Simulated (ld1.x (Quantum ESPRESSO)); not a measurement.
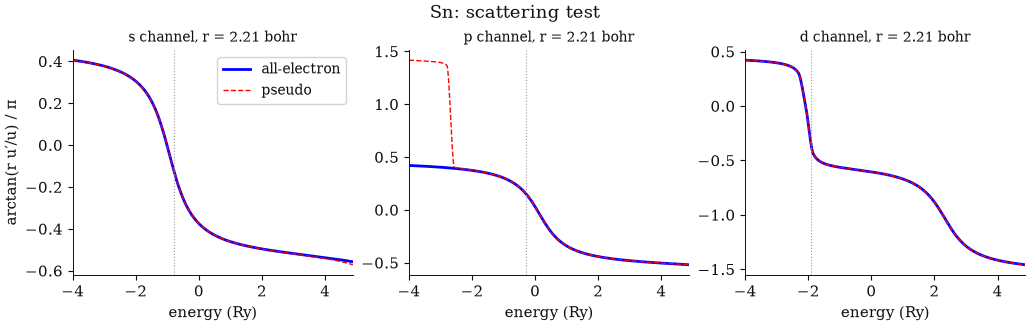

Unwrapped phase arctan(r u′/u) in units of π against energy, all-electron (solid) and pseudo (dashed); the pseudo phase is matched to the all-electron one at the reference energy. Here u = r R(r). A near-vertical step is a level narrower than the spacing of the points behind the curves. The dotted line marks the reference energy of the channel.

Input of ld1.x (Quantum ESPRESSO) 7.5:

```
 &input
   title='Sn', zed=50., rel=1, dft='PZ', iswitch=3,
   config='[Kr] 4d10 5s2 5p2',
   nld=3, rlderiv=2.20, eminld=-4.0, emaxld=5.0, deld=0.02
 /
 &inputp
   pseudotype=3, lpaw=.true., tm=.true., lloc=-1, rcloc=1.25,
   nlcc=.true., new_core_ps=.true., rcore=0.70,
   which_augfun='BESSEL', rmatch_augfun=1.05,
   file_pseudopw='Sn.UPF', file_wfcaegen='ae.wfc', file_wfcncgen='nc.wfc', file_beta='beta', file_chi='chi', file_wfcusgen='us.wfc'
 /
6
5S  1  0   2.00   0.00  1.40  1.80  0.0
5S  1  0   0.00  -0.50  1.40  1.80  0.0
5P  2  1   2.00   0.00  1.90  2.00  0.0
5P  2  1   0.00   3.15  1.90  2.00  0.0
4D  3  2  10.00   0.00  1.05  1.45  0.0
4D  3  2   0.00  -0.20  1.05  1.45  0.0
 &test
   configts(1)='4d10 5s2 5p2'
 /
```

Command:
```bash
ld1.x < Sn.in > Sn.out
```

Functional and relativity: LDA (PZ), scalar-relativistic.

Question: Is there a sign of a ghost state?

Answer: Going away from the reference energies, the phases part by more than π/2 in: p at about -2.7 Ry (below its reference energy, pseudo phase higher, at the flagged ghost). Such a step is either a state that only one of the two atoms has or an ordinary level shifted in energy. The separate test gives: ghost states below the valence levels: s at -167.2 eV, p at -36.7 eV. The other bound ghosts lie below the range of the plot.

Question: How far from the reference energy is each channel transferable, at a tolerance of 0.05 rad?

Answer: s: over the whole range drawn; p: from about -2.6 Ry upwards; d: over the whole range drawn.

Run time: the run behind this took 1.9 s of wall time on one thread (processor not recorded).
